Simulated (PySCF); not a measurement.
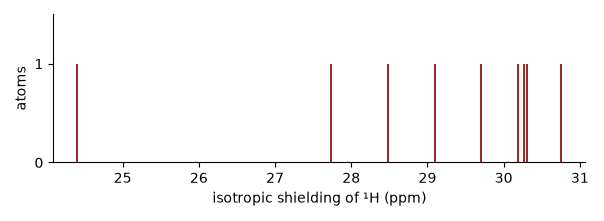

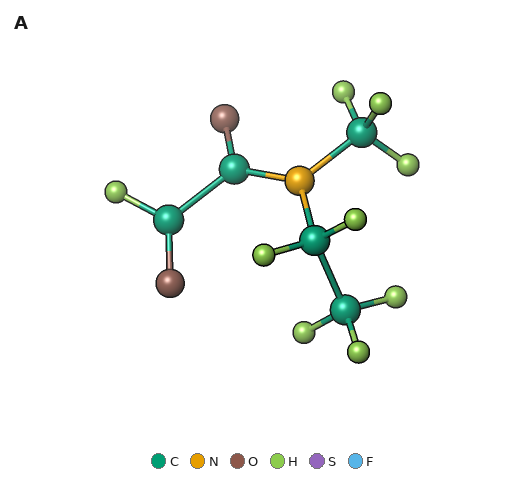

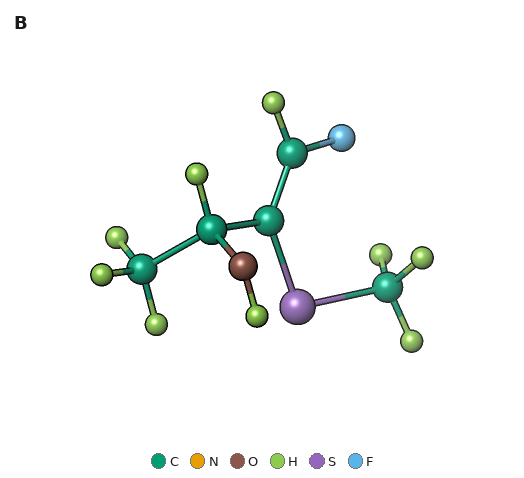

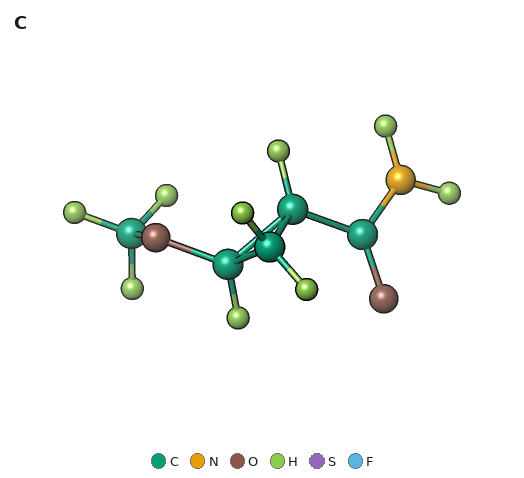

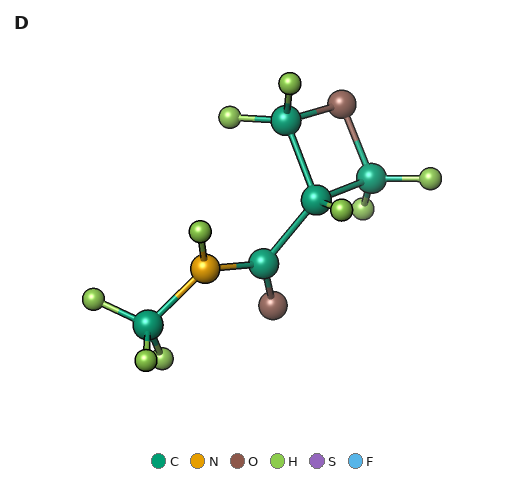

The sticks are computed shieldings of one of the molecules, for one fixed geometry (GFN2-xTB) with near-equal lines merged to their mean. Low shielding means a high chemical shift. Method: GIAO PBE0/pcSseg-1 NMR shielding, non-relativistic, gas phase (PySCF 2.14.0).

### Match the spectrum to a structure.

B, `CS/C(=C\F)[C@@H](C)O`. Its 9 H atoms give lines at 24.41, 27.73, 28.48, 29.10, 29.71, 30.19, 30.26, 30.31, 30.75 ppm.

Cost: 4 timed runs behind this (PBE0/pcSseg-1 NMR shielding; inputs of 17 atoms) took 24 to 39 s of wall time each, on one thread of Arm Neoverse V1 or Arm Neoverse V2. The hosts were shared with other jobs.
